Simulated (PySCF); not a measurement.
# Spin–spin coupling calculation, with input and output: CH8Ge3O

- system: CH8Ge3O
- method: B3LYP/pcJ-1 Ge:pcSseg-1 indirect spin-spin coupling, non-relativistic, gas phase (PySCF 2.14.0)

The geometry comes from this level: GFN2-xTB. It belongs to a series of runs on one base structure; here: Si replaced by Ge.

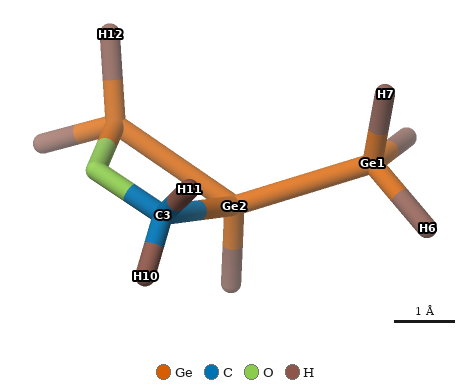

**Figure 1.** The input geometry (stick view, seen at a tilt; atoms are numbered from 1 in the order of the input). Sticks mark near contacts.

Key numbers:

| quantity | value |
| --- | --- |
| outcome | converged |
| total energy | −6348.647404 hartree |
| HOMO | −7.15 eV |
| LUMO | −1.34 eV |
| dipole moment | 1.85 D |
| hardware | 1 CPU thread, shared host |
| wall time | 2.2 min |
| peak memory | 1.3 GiB |

Spin–orbit coupling is left out, which matters for the heavy atoms.

The input:
```
{"job": {"kind": "j", "xc": "B3LYP", "basis": "pcJ-1"}, "charge": 0, "multiplicity": 1}
Ge     2.487736    -0.024644     0.249938
Ge     0.232612    -0.189346    -0.615122
C     -1.262990    -1.147539     0.362080
O     -2.273728    -0.165342     0.365297
Ge    -1.620222     1.380355    -0.334188
H      3.270583    -1.294392     0.077333
H      2.532808     0.279325     1.720233
H      3.314309     1.044442    -0.406054
H      0.319412    -0.677189    -2.078261
H     -1.619865    -2.050307    -0.144353
H     -1.001682    -1.424948     1.390107
H     -1.733998     2.442392     0.772139
H     -2.649364     1.827679    -1.376877
```

The first line tells a small driver script what to run in PySCF; the rest is the geometry in Å.

Command:
```bash
OMP_NUM_THREADS=1 python <driver script> task.json out
```

What the program printed:
```
coarse grid: 52384 points
cycle   1  E = -6348.4027681354  dE = -1.561e+00  |g| = 1.722e+00  |ddm| = 3.343e+00
cycle   2  E = -6345.8718105949  dE =  2.531e+00  |g| = 3.406e+00  |ddm| = 5.052e+00
cycle   3  E = -6348.3761639140  dE = -2.504e+00  |g| = 1.156e+00  |ddm| = 5.088e+00
cycle   4  E = -6348.6384636032  dE = -2.623e-01  |g| = 1.684e-01  |ddm| = 8.061e-01
cycle   5  E = -6348.6464856669  dE = -8.022e-03  |g| = 6.483e-02  |ddm| = 3.220e-01
cycle   6  E = -6348.6473169440  dE = -8.313e-04  |g| = 2.530e-02  |ddm| = 9.583e-02
cycle   7  E = -6348.6474611817  dE = -1.442e-04  |g| = 7.610e-03  |ddm| = 2.570e-02
cycle   8  E = -6348.6474729789  dE = -1.180e-05  |g| = 1.454e-03  |ddm| = 7.300e-03
cycle   9  E = -6348.6474734362  dE = -4.573e-07  |g| = 4.351e-04  |ddm| = 1.845e-03
final grid: 104512 points
cycle  10  E = -6348.6474041707  dE = -3.036e-08  |g| = 6.095e-04  |ddm| = 1.840e-03
cycle  11  E = -6348.6474041152  dE =  5.543e-08  |g| = 8.800e-04  |ddm| = 1.164e-03
cycle  12  E = -6348.6474042274  dE = -1.122e-07  |g| = 5.645e-05  |ddm| = 6.450e-04
cycle  13  E = -6348.6474042280  dE = -6.357e-10  |g| = 1.756e-05  |ddm| = 4.983e-05
```

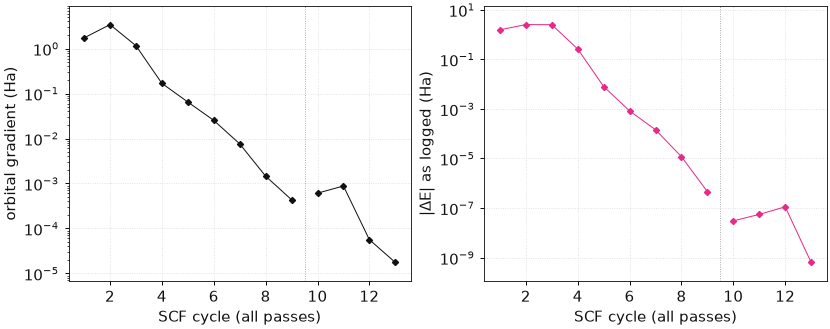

**Figure 2.** Convergence of the self-consistent field: orbital gradient and size of the energy change against the SCF cycle. The dotted line marks the change from a coarse to the final integration grid. The first 9 cycles use a coarse grid, the final grid takes over at cycle 10, and the field converges after 13 cycles in all.

```
converged SCF energy = -6348.6474042280

Indirect spin-spin couplings (Hz)
  i      j    bonds     total        FC       PSO       DSO        SD
  2 C    3 O    1     24.173    24.770    -0.377    -0.220         -
  2 C    5 H    3     -0.476    -0.303     0.026    -0.199         -
  2 C    6 H    3     -0.484    -0.419    -0.027    -0.038         -
  2 C    7 H    3      8.034     8.524     0.131    -0.621         -
  2 C    8 H    2      3.090     3.385     0.046    -0.341         -
  2 C    9 H    1    159.014   157.585     0.027     1.401         -
  2 C   10 H    1    155.953   154.446     0.076     1.431         -
  2 C   11 H    3      0.809     1.207     0.149    -0.548         -
  2 C   12 H    3      3.527     3.989     0.191    -0.653         -
  3 O    7 H    4      0.217     0.063    -0.106     0.260         -
  3 O    8 H    3      0.215     0.023    -0.029     0.220         -
  3 O    9 H    2     -8.998    -8.066    -0.809    -0.123         -
  3 O   10 H    2     -7.779    -6.877    -0.773    -0.129         -
  3 O   11 H    2     -5.855    -5.908    -0.187     0.239         -
  3 O   12 H    2     -7.114    -7.182    -0.157     0.225         -
  5 H    6 H    2      1.266     3.865     1.127    -3.726         -
  5 H    7 H    2     -0.252     2.326     1.135    -3.712         -
  5 H    8 H    3     -0.923    -0.645     0.110    -0.389         -
  5 H    9 H    4     -0.252     0.051     0.239    -0.542         -
  5 H   10 H    4     -0.238     0.065    -0.000    -0.302         -
  5 H   11 H    4     -0.777     0.516     0.531    -1.823         -
  5 H   12 H    4      3.702     5.068     0.580    -1.947         -
  6 H    7 H    2     -0.029     2.547     1.124    -3.701         -
  6 H    8 H    3     15.785    18.574     1.019    -3.808         -
  6 H    9 H    4     -0.676    -0.165     0.597    -1.107         -
  6 H   10 H    4      0.486     0.031    -0.482     0.938         -
  6 H   12 H    4     -1.409    -0.124     0.541    -1.826         -
  7 H    8 H    3     -1.767    -1.130     0.247    -0.884         -
  7 H   10 H    4     -2.396    -0.848     0.597    -2.145         -
  7 H   12 H    4     -1.376    -0.475     0.359    -1.261         -
  8 H    9 H    3      2.640     2.304    -0.193     0.529         -
  8 H   10 H    3      6.466     8.007     1.302    -2.843         -
  8 H   11 H    3      8.865    11.440     1.002    -3.577         -
  8 H   12 H    3     -1.632    -1.207     0.167    -0.592         -
  9 H   10 H    2     -9.995   -11.304     2.299    -0.989         -
  9 H   11 H    4      1.044     2.299     1.447    -2.702         -
  9 H   12 H    4     -0.760    -0.147     0.758    -1.371         -
 10 H   11 H    4     -1.291    -0.930     0.486    -0.848         -
 11 H   12 H    2     27.606    29.802     0.794    -2.990         -
```

Hardware used: one thread of Arm Neoverse N1. The machine was shared with other jobs.
